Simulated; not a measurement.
# Molecular dynamics, with input and output: BNH4ClF (part 1 of 4)

- system: BNH4ClF
- method: RKS B3LYP-D4/def2-SVP

It belongs to a series of runs on one base structure; here: dynamics from the highest image of the converged band. Figures and captions count atoms from 1; the log counts them from 0 in places.

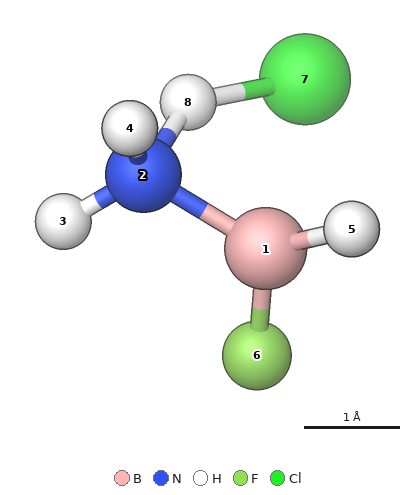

**Figure 1.** The starting structure (ball-and-stick view, seen at a tilt; atoms are numbered from 1 in the order of the input). Bond lengths as drawn: B–F 1.32 Å, B–H 1.20 Å, B–N 1.51 Å, Cl–H 1.57 Å and H–N 1.02 to 1.29 Å.

Results in brief

- outcome: finished
- mean temperature over the second half: 773 K
- trajectory: 200 steps, 100 fs
- ensemble: nve
- temperature in the input: 300.0 K
- time step: 0.5 fs
- potential energy (last step): −17466.6743 eV
- mean-field energy (last step): −17466.5395 eV
- largest force (length of the vector) (last step): 2.044 eV/Å
- hardware: 1 thread of Arm Neoverse V2, 24 GiB of memory available, shared host
- wall time: 8 min
- peak memory: 0.14 GiB

Remarks

So short a trajectory is not equilibrated.

Input
```yaml
crystal:
  periodic: [false, false, false]
  atoms:
    - { symbol: B, position_ang: [0.00848, 0.04065, 0.244317] }
    - { symbol: "N", position_ang: [-0.020315, 0.094713, 1.75408] }
    - { symbol: H, position_ang: [-0.827835, -0.352206, 2.191409] }
    - { symbol: H, position_ang: [0.845389, -0.149155, 2.234381] }
    - { symbol: H, position_ang: [1.058619, 0.015527, -0.330601] }
    - { symbol: F, position_ang: [-1.112381, -0.371011, -0.328248] }
    - { symbol: Cl, position_ang: [-0.305875, 2.521149, 0.555471] }
    - { symbol: H, position_ang: [-0.179181, 1.36263, 1.610291] }
basis:
  gaussian: { orbitals: def2-SVP }
hamiltonian:
  xc: b3lyp
  dispersion: d4
md:
  timestep: 0.5
  n_steps: 200
  ensemble: nve
  temperature: 300.0
  initial_velocities: maxwell_boltzmann
  seed: 2958
```

Run as:
```bash
dft run input.yaml --threads 1 --pin off --max-ram 2048MiB --backend cpu --events-out ev --progress --plain --runs-dir out
```

Log
```
Engine: dft, aarch64-unknown-linux-gnu
Functional definition: B3LYP
  parameter a0 = 0.2
  parameter ax = 0.72
  parameter ac = 0.81
  exchange = (1 - a0 - ax)*slater_x + ax*b88_x + a0*exact_x
  correlation = (1 - ac)*vwn_rpa_c + ac*lyp_c
854 factors; integrals over basis functions are off by at most 3.3e-4 eV
mean field evaluation 1: about -17461.8099 eV, gradient 4.9e1 eV
mean field evaluation 2: about -17458.5280 eV, gradient 6.3e1 eV
mean field evaluation 4: about -17466.1265 eV, gradient 1.7e0 eV
mean field evaluation 8: about -17466.1673 eV, gradient 6.3e-2 eV
mean field evaluation 16: about -17466.1673 eV, gradient 9.8e-6 eV
mean field -17466.16733222 eV, -641.8698104657 hartree, gradient 9.8e-6 eV, S^2 0.000000; 0 other end points of the search recorded, 0 dependent functions left out
the calculation of the forces begins
reference -17466.16753965 eV, -641.8698180885 hartree; 21, 21 occupied and 59, 59 virtual orbitals, 854 factors
md step     0: t =     0.00 fs  T =   300.0 K  F+E_penalty+E_count = -17466.37270748 eV  E_kin = 0.232668 eV  conserved = -17466.14003948 eV  (26 SCF iters)
these checks for a lower state are left out or cut short: starts, cluster_reference, orbital_swaps, neighbouring_geometries, increment
854 factors; integrals over basis functions are off by at most 3.4e-4 eV
mean field -17466.15948412 eV, -641.8695220532 hartree, gradient 7.9e-6 eV, S^2 0.000000; 0 other end points of the search recorded, 0 dependent functions left out
the calculation of the forces begins
reference -17466.15969256 eV, -641.8695297133 hartree; 21, 21 occupied and 59, 59 virtual orbitals, 854 factors
md step     1: t =     0.50 fs  T =   290.1 K  F+E_penalty+E_count = -17466.36475156 eV  E_kin = 0.224978 eV  conserved = -17466.13977389 eV  (32 SCF iters, 3 dispersion substeps)
[... from here on the SCF iterations and repeated set-up lines of each step are left out, up to the last step ...]
md step     2: t =     1.00 fs  T =   265.7 K  F+E_penalty+E_count = -17466.34538061 eV  E_kin = 0.206045 eV  conserved = -17466.13933534 eV  (32 SCF iters, 3 dispersion substeps)
md step     3: t =     1.50 fs  T =   235.0 K  F+E_penalty+E_count = -17466.32117346 eV  E_kin = 0.182278 eV  conserved = -17466.13889529 eV  (32 SCF iters, 3 dispersion substeps)
md step     4: t =     2.00 fs  T =   206.8 K  F+E_penalty+E_count = -17466.29893885 eV  E_kin = 0.160368 eV  conserved = -17466.13857045 eV  (32 SCF iters, 3 dispersion substeps)
md step     5: t =     2.50 fs  T =   187.4 K  F+E_penalty+E_count = -17466.28378918 eV  E_kin = 0.145367 eV  conserved = -17466.13842211 eV  (32 SCF iters, 3 dispersion substeps)
md step     6: t =     3.00 fs  T =   180.0 K  F+E_penalty+E_count = -17466.27807649 eV  E_kin = 0.139605 eV  conserved = -17466.13847187 eV  (32 SCF iters, 3 dispersion substeps)
md step     7: t =     3.50 fs  T =   183.5 K  F+E_penalty+E_count = -17466.28100893 eV  E_kin = 0.142299 eV  conserved = -17466.13870957 eV  (31 SCF iters, 3 dispersion substeps)
md step     8: t =     4.00 fs  T =   193.1 K  F+E_penalty+E_count = -17466.28884797 eV  E_kin = 0.149762 eV  conserved = -17466.13908548 eV  (32 SCF iters, 3 dispersion substeps)
md step     9: t =     4.50 fs  T =   201.5 K  F+E_penalty+E_count = -17466.29578630 eV  E_kin = 0.156293 eV  conserved = -17466.13949379 eV  (32 SCF iters, 3 dispersion substeps)
md step    10: t =     5.00 fs  T =   201.1 K  F+E_penalty+E_count = -17466.29570995 eV  E_kin = 0.155941 eV  conserved = -17466.13976860 eV  (32 SCF iters, 3 dispersion substeps)
md step    11: t =     5.50 fs  T =   187.1 K  F+E_penalty+E_count = -17466.28481689 eV  E_kin = 0.145088 eV  conserved = -17466.13972889 eV  (31 SCF iters, 3 dispersion substeps)
md step    12: t =     6.00 fs  T =   161.2 K  F+E_penalty+E_count = -17466.26429579 eV  E_kin = 0.124998 eV  conserved = -17466.13929817 eV  (32 SCF iters, 3 dispersion substeps)
md step    13: t =     6.50 fs  T =   132.3 K  F+E_penalty+E_count = -17466.24123136 eV  E_kin = 0.102588 eV  conserved = -17466.13864299 eV  (31 SCF iters, 3 dispersion substeps)
md step    14: t =     7.00 fs  T =   113.1 K  F+E_penalty+E_count = -17466.22585605 eV  E_kin = 0.087702 eV  conserved = -17466.13815362 eV  (32 SCF iters, 3 dispersion substeps)
md step    15: t =     7.50 fs  T =   112.8 K  F+E_penalty+E_count = -17466.22566587 eV  E_kin = 0.087497 eV  conserved = -17466.13816865 eV  (25 SCF iters, 3 dispersion substeps)
md step    16: t =     8.00 fs  T =   131.3 K  F+E_penalty+E_count = -17466.24046426 eV  E_kin = 0.101796 eV  conserved = -17466.13866856 eV  (28 SCF iters, 3 dispersion substeps)
md step    17: t =     8.50 fs  T =   159.0 K  F+E_penalty+E_count = -17466.26264484 eV  E_kin = 0.123348 eV  conserved = -17466.13929640 eV  (32 SCF iters, 3 dispersion substeps)
md step    18: t =     9.00 fs  T =   184.0 K  F+E_penalty+E_count = -17466.28241413 eV  E_kin = 0.142732 eV  conserved = -17466.13968199 eV  (31 SCF iters, 3 dispersion substeps)
md step    19: t =     9.50 fs  T =   198.2 K  F+E_penalty+E_count = -17466.29340038 eV  E_kin = 0.153708 eV  conserved = -17466.13969244 eV  (32 SCF iters, 3 dispersion substeps)
md step    20: t =    10.00 fs  T =   200.5 K  F+E_penalty+E_count = -17466.29491426 eV  E_kin = 0.155492 eV  conserved = -17466.13942206 eV  (31 SCF iters, 3 dispersion substeps)
md step    21: t =    10.50 fs  T =   195.6 K  F+E_penalty+E_count = -17466.29075681 eV  E_kin = 0.151708 eV  conserved = -17466.13904897 eV  (32 SCF iters, 3 dispersion substeps)
md step    22: t =    11.00 fs  T =   190.6 K  F+E_penalty+E_count = -17466.28657338 eV  E_kin = 0.147851 eV  conserved = -17466.13872231 eV  (31 SCF iters, 3 dispersion substeps)
md step    23: t =    11.50 fs  T =   192.1 K  F+E_penalty+E_count = -17466.28748420 eV  E_kin = 0.148956 eV  conserved = -17466.13852821 eV  (30 SCF iters, 3 dispersion substeps)
md step    24: t =    12.00 fs  T =   203.9 K  F+E_penalty+E_count = -17466.29662345 eV  E_kin = 0.158122 eV  conserved = -17466.13850133 eV  (31 SCF iters, 3 dispersion substeps)
md step    25: t =    12.50 fs  T =   226.7 K  F+E_penalty+E_count = -17466.31449567 eV  E_kin = 0.175850 eV  conserved = -17466.13864536 eV  (30 SCF iters, 3 dispersion substeps)
md step    26: t =    13.00 fs  T =   257.8 K  F+E_penalty+E_count = -17466.33888929 eV  E_kin = 0.199950 eV  conserved = -17466.13893927 eV  (31 SCF iters, 3 dispersion substeps)
md step    27: t =    13.50 fs  T =   291.3 K  F+E_penalty+E_count = -17466.36525336 eV  E_kin = 0.225926 eV  conserved = -17466.13932730 eV  (31 SCF iters, 3 dispersion substeps)
md step    28: t =    14.00 fs  T =   319.7 K  F+E_penalty+E_count = -17466.38767122 eV  E_kin = 0.247970 eV  conserved = -17466.13970159 eV  (31 SCF iters, 3 dispersion substeps)
md step    29: t =    14.50 fs  T =   336.2 K  F+E_penalty+E_count = -17466.40064129 eV  E_kin = 0.260739 eV  conserved = -17466.13990210 eV  (31 SCF iters, 3 dispersion substeps)
md step    30: t =    15.00 fs  T =   337.5 K  F+E_penalty+E_count = -17466.40156248 eV  E_kin = 0.261789 eV  conserved = -17466.13977334 eV  (31 SCF iters, 3 dispersion substeps)
md step    31: t =    15.50 fs  T =   327.1 K  F+E_penalty+E_count = -17466.39297563 eV  E_kin = 0.253686 eV  conserved = -17466.13928969 eV  (31 SCF iters, 3 dispersion substeps)
md step    32: t =    16.00 fs  T =   314.6 K  F+E_penalty+E_count = -17466.38269554 eV  E_kin = 0.244027 eV  conserved = -17466.13866824 eV  (31 SCF iters, 3 dispersion substeps)
md step    33: t =    16.50 fs  T =   312.1 K  F+E_penalty+E_count = -17466.38034798 eV  E_kin = 0.242049 eV  conserved = -17466.13829916 eV  (31 SCF iters, 3 dispersion substeps)
md step    34: t =    17.00 fs  T =   326.3 K  F+E_penalty+E_count = -17466.39154570 eV  E_kin = 0.253096 eV  conserved = -17466.13844973 eV  (30 SCF iters, 3 dispersion substeps)
md step    35: t =    17.50 fs  T =   354.6 K  F+E_penalty+E_count = -17466.41399960 eV  E_kin = 0.274983 eV  conserved = -17466.13901636 eV  (25 SCF iters, 3 dispersion substeps)
md step    36: t =    18.00 fs  T =   386.1 K  F+E_penalty+E_count = -17466.43903160 eV  E_kin = 0.299410 eV  conserved = -17466.13962186 eV  (30 SCF iters, 3 dispersion substeps)
md step    37: t =    18.50 fs  T =   409.0 K  F+E_penalty+E_count = -17466.45712956 eV  E_kin = 0.317191 eV  conserved = -17466.13993812 eV  (30 SCF iters, 3 dispersion substeps)
md step    38: t =    19.00 fs  T =   416.6 K  F+E_penalty+E_count = -17466.46296842 eV  E_kin = 0.323089 eV  conserved = -17466.13987978 eV  (30 SCF iters, 3 dispersion substeps)
md step    39: t =    19.50 fs  T =   409.2 K  F+E_penalty+E_count = -17466.45695361 eV  E_kin = 0.317396 eV  conserved = -17466.13955726 eV  (30 SCF iters, 3 dispersion substeps)
md step    40: t =    20.00 fs  T =   392.8 K  F+E_penalty+E_count = -17466.44374398 eV  E_kin = 0.304605 eV  conserved = -17466.13913946 eV  (30 SCF iters, 3 dispersion substeps)
md step    41: t =    20.50 fs  T =   375.1 K  F+E_penalty+E_count = -17466.42970774 eV  E_kin = 0.290946 eV  conserved = -17466.13876212 eV  (30 SCF iters, 3 dispersion substeps)
md step    42: t =    21.00 fs  T =   363.9 K  F+E_penalty+E_count = -17466.42073548 eV  E_kin = 0.282226 eV  conserved = -17466.13850935 eV  (30 SCF iters, 3 dispersion substeps)
md step    43: t =    21.50 fs  T =   364.1 K  F+E_penalty+E_count = -17466.42081709 eV  E_kin = 0.282391 eV  conserved = -17466.13842631 eV  (30 SCF iters, 3 dispersion substeps)
md step    44: t =    22.00 fs  T =   377.4 K  F+E_penalty+E_count = -17466.43125837 eV  E_kin = 0.292727 eV  conserved = -17466.13853152 eV  (31 SCF iters, 3 dispersion substeps)
md step    45: t =    22.50 fs  T =   401.7 K  F+E_penalty+E_count = -17466.45038182 eV  E_kin = 0.311568 eV  conserved = -17466.13881374 eV  (31 SCF iters, 3 dispersion substeps)
md step    46: t =    23.00 fs  T =   431.4 K  F+E_penalty+E_count = -17466.47376462 eV  E_kin = 0.334550 eV  conserved = -17466.13921447 eV  (31 SCF iters, 3 dispersion substeps)
md step    47: t =    23.50 fs  T =   458.6 K  F+E_penalty+E_count = -17466.49525955 eV  E_kin = 0.355650 eV  conserved = -17466.13960930 eV  (30 SCF iters, 3 dispersion substeps)
md step    48: t =    24.00 fs  T =   476.0 K  F+E_penalty+E_count = -17466.50901512 eV  E_kin = 0.369197 eV  conserved = -17466.13981841 eV  (30 SCF iters, 3 dispersion substeps)
md step    49: t =    24.50 fs  T =   480.4 K  F+E_penalty+E_count = -17466.51223632 eV  E_kin = 0.372554 eV  conserved = -17466.13968244 eV  (30 SCF iters, 3 dispersion substeps)
md step    50: t =    25.00 fs  T =   474.8 K  F+E_penalty+E_count = -17466.50746412 eV  E_kin = 0.368265 eV  conserved = -17466.13919932 eV  (30 SCF iters, 3 dispersion substeps)
md step    51: t =    25.50 fs  T =   469.0 K  F+E_penalty+E_count = -17466.50235549 eV  E_kin = 0.363735 eV  conserved = -17466.13862000 eV  (31 SCF iters, 3 dispersion substeps)
md step    52: t =    26.00 fs  T =   473.8 K  F+E_penalty+E_count = -17466.50576963 eV  E_kin = 0.367439 eV  conserved = -17466.13833015 eV  (25 SCF iters, 3 dispersion substeps)
md step    53: t =    26.50 fs  T =   494.5 K  F+E_penalty+E_count = -17466.52206187 eV  E_kin = 0.383525 eV  conserved = -17466.13853679 eV  (31 SCF iters, 3 dispersion substeps)
md step    54: t =    27.00 fs  T =   527.4 K  F+E_penalty+E_count = -17466.54808256 eV  E_kin = 0.409005 eV  conserved = -17466.13907711 eV  (30 SCF iters, 3 dispersion substeps)
md step    55: t =    27.50 fs  T =   562.1 K  F+E_penalty+E_count = -17466.57553955 eV  E_kin = 0.435956 eV  conserved = -17466.13958318 eV  (30 SCF iters, 3 dispersion substeps)
md step    56: t =    28.00 fs  T =   588.8 K  F+E_penalty+E_count = -17466.59642969 eV  E_kin = 0.456634 eV  conserved = -17466.13979527 eV  (31 SCF iters, 3 dispersion substeps)
md step    57: t =    28.50 fs  T =   602.6 K  F+E_penalty+E_count = -17466.60707279 eV  E_kin = 0.467382 eV  conserved = -17466.13969098 eV  (31 SCF iters, 3 dispersion substeps)
md step    58: t =    29.00 fs  T =   605.1 K  F+E_penalty+E_count = -17466.60869596 eV  E_kin = 0.469297 eV  conserved = -17466.13939855 eV  (31 SCF iters, 3 dispersion substeps)
md step    59: t =    29.50 fs  T =   601.6 K  F+E_penalty+E_count = -17466.60563847 eV  E_kin = 0.466573 eV  conserved = -17466.13906510 eV  (31 SCF iters, 3 dispersion substeps)
md step    60: t =    30.00 fs  T =   598.7 K  F+E_penalty+E_count = -17466.60308767 eV  E_kin = 0.464295 eV  conserved = -17466.13879255 eV  (32 SCF iters, 3 dispersion substeps)
md step    61: t =    30.50 fs  T =   601.8 K  F+E_penalty+E_count = -17466.60539336 eV  E_kin = 0.466756 eV  conserved = -17466.13863767 eV  (31 SCF iters, 3 dispersion substeps)
md step    62: t =    31.00 fs  T =   614.3 K  F+E_penalty+E_count = -17466.61506896 eV  E_kin = 0.476439 eV  conserved = -17466.13863039 eV  (30 SCF iters, 3 dispersion substeps)
md step    63: t =    31.50 fs  T =   636.3 K  F+E_penalty+E_count = -17466.63225947 eV  E_kin = 0.493477 eV  conserved = -17466.13878201 eV  (32 SCF iters, 3 dispersion substeps)
md step    64: t =    32.00 fs  T =   664.7 K  F+E_penalty+E_count = -17466.65457397 eV  E_kin = 0.515499 eV  conserved = -17466.13907517 eV  (31 SCF iters, 3 dispersion substeps)
md step    65: t =    32.50 fs  T =   693.7 K  F+E_penalty+E_count = -17466.67742850 eV  E_kin = 0.537985 eV  conserved = -17466.13944303 eV  (31 SCF iters, 3 dispersion substeps)
md step    66: t =    33.00 fs  T =   716.2 K  F+E_penalty+E_count = -17466.69518869 eV  E_kin = 0.555434 eV  conserved = -17466.13975498 eV  (31 SCF iters, 3 dispersion substeps)
md step    67: t =    33.50 fs  T =   726.5 K  F+E_penalty+E_count = -17466.70326343 eV  E_kin = 0.563423 eV  conserved = -17466.13984009 eV  (31 SCF iters, 3 dispersion substeps)
md step    68: t =    34.00 fs  T =   723.5 K  F+E_penalty+E_count = -17466.70069350 eV  E_kin = 0.561114 eV  conserved = -17466.13957929 eV  (31 SCF iters, 3 dispersion substeps)
md step    69: t =    34.50 fs  T =   712.7 K  F+E_penalty+E_count = -17466.69179243 eV  E_kin = 0.552753 eV  conserved = -17466.13903981 eV  (26 SCF iters, 3 dispersion substeps)
md step    70: t =    35.00 fs  T =   704.5 K  F+E_penalty+E_count = -17466.68491939 eV  E_kin = 0.546398 eV  conserved = -17466.13852131 eV  (31 SCF iters, 3 dispersion substeps)
md step    71: t =    35.50 fs  T =   708.6 K  F+E_penalty+E_count = -17466.68791760 eV  E_kin = 0.549543 eV  conserved = -17466.13837461 eV  (30 SCF iters, 3 dispersion substeps)
md step    72: t =    36.00 fs  T =   727.6 K  F+E_penalty+E_count = -17466.70296163 eV  E_kin = 0.564261 eV  conserved = -17466.13870074 eV  (31 SCF iters, 3 dispersion substeps)
md step    73: t =    36.50 fs  T =   755.3 K  F+E_penalty+E_count = -17466.72507778 eV  E_kin = 0.585816 eV  conserved = -17466.13926177 eV  (30 SCF iters, 3 dispersion substeps)
md step    74: t =    37.00 fs  T =   781.2 K  F+E_penalty+E_count = -17466.74560212 eV  E_kin = 0.605894 eV  conserved = -17466.13970765 eV  (30 SCF iters, 3 dispersion substeps)
md step    75: t =    37.50 fs  T =   796.3 K  F+E_penalty+E_count = -17466.75740269 eV  E_kin = 0.617558 eV  conserved = -17466.13984430 eV  (30 SCF iters, 3 dispersion substeps)
md step    76: t =    38.00 fs  T =   797.2 K  F+E_penalty+E_count = -17466.75797803 eV  E_kin = 0.618287 eV  conserved = -17466.13969146 eV  (30 SCF iters, 3 dispersion substeps)
md step    77: t =    38.50 fs  T =   786.5 K  F+E_penalty+E_count = -17466.74938731 eV  E_kin = 0.610009 eV  conserved = -17466.13937831 eV  (30 SCF iters, 3 dispersion substeps)
md step    78: t =    39.00 fs  T =   770.2 K  F+E_penalty+E_count = -17466.73637877 eV  E_kin = 0.597341 eV  conserved = -17466.13903807 eV  (30 SCF iters, 3 dispersion substeps)
md step    79: t =    39.50 fs  T =   755.0 K  F+E_penalty+E_count = -17466.72429197 eV  E_kin = 0.585524 eV  conserved = -17466.13876801 eV  (30 SCF iters, 3 dispersion substeps)
md step    80: t =    40.00 fs  T =   746.3 K  F+E_penalty+E_count = -17466.71743935 eV  E_kin = 0.578808 eV  conserved = -17466.13863166 eV  (32 SCF iters, 3 dispersion substeps)
md step    81: t =    40.50 fs  T =   747.0 K  F+E_penalty+E_count = -17466.71802555 eV  E_kin = 0.579360 eV  conserved = -17466.13866604 eV  (31 SCF iters, 3 dispersion substeps)
md step    82: t =    41.00 fs  T =   756.4 K  F+E_penalty+E_count = -17466.72553955 eV  E_kin = 0.586662 eV  conserved = -17466.13887731 eV  (31 SCF iters, 3 dispersion substeps)
md step    83: t =    41.50 fs  T =   770.4 K  F+E_penalty+E_count = -17466.73670274 eV  E_kin = 0.597479 eV  conserved = -17466.13922333 eV  (31 SCF iters, 3 dispersion substeps)
md step    84: t =    42.00 fs  T =   782.2 K  F+E_penalty+E_count = -17466.74621747 eV  E_kin = 0.606621 eV  conserved = -17466.13959673 eV  (31 SCF iters, 3 dispersion substeps)
md step    85: t =    42.50 fs  T =   784.9 K  F+E_penalty+E_count = -17466.74853275 eV  E_kin = 0.608703 eV  conserved = -17466.13983009 eV  (31 SCF iters, 3 dispersion substeps)
md step    86: t =    43.00 fs  T =   774.5 K  F+E_penalty+E_count = -17466.74044258 eV  E_kin = 0.600681 eV  conserved = -17466.13976117 eV  (26 SCF iters, 3 dispersion substeps)
md step    87: t =    43.50 fs  T =   753.1 K  F+E_penalty+E_count = -17466.72345054 eV  E_kin = 0.584092 eV  conserved = -17466.13935904 eV  (31 SCF iters, 3 dispersion substeps)
md step    88: t =    44.00 fs  T =   728.8 K  F+E_penalty+E_count = -17466.70401977 eV  E_kin = 0.565195 eV  conserved = -17466.13882519 eV  (31 SCF iters, 3 dispersion substeps)
md step    89: t =    44.50 fs  T =   711.6 K  F+E_penalty+E_count = -17466.69040595 eV  E_kin = 0.551901 eV  conserved = -17466.13850449 eV  (31 SCF iters, 3 dispersion substeps)
md step    90: t =    45.00 fs  T =   707.8 K  F+E_penalty+E_count = -17466.68752958 eV  E_kin = 0.548924 eV  conserved = -17466.13860587 eV  (30 SCF iters, 3 dispersion substeps)
md step    91: t =    45.50 fs  T =   715.5 K  F+E_penalty+E_count = -17466.69392659 eV  E_kin = 0.554917 eV  conserved = -17466.13900959 eV  (31 SCF iters, 3 dispersion substeps)
md step    92: t =    46.00 fs  T =   727.3 K  F+E_penalty+E_count = -17466.70345441 eV  E_kin = 0.564053 eV  conserved = -17466.13940178 eV  (30 SCF iters, 3 dispersion substeps)
md step    93: t =    46.50 fs  T =   735.4 K  F+E_penalty+E_count = -17466.70988905 eV  E_kin = 0.570328 eV  conserved = -17466.13956155 eV  (31 SCF iters, 3 dispersion substeps)
md step    94: t =    47.00 fs  T =   736.1 K  F+E_penalty+E_count = -17466.71034821 eV  E_kin = 0.570870 eV  conserved = -17466.13947831 eV  (31 SCF iters, 3 dispersion substeps)
md step    95: t =    47.50 fs  T =   730.3 K  F+E_penalty+E_count = -17466.70568965 eV  E_kin = 0.566428 eV  conserved = -17466.13926192 eV  (31 SCF iters, 3 dispersion substeps)
md step    96: t =    48.00 fs  T =   722.0 K  F+E_penalty+E_count = -17466.69899915 eV  E_kin = 0.559978 eV  conserved = -17466.13902075 eV  (31 SCF iters, 3 dispersion substeps)
md step    97: t =    48.50 fs  T =   715.7 K  F+E_penalty+E_count = -17466.69392408 eV  E_kin = 0.555105 eV  conserved = -17466.13881946 eV  (30 SCF iters, 3 dispersion substeps)
```
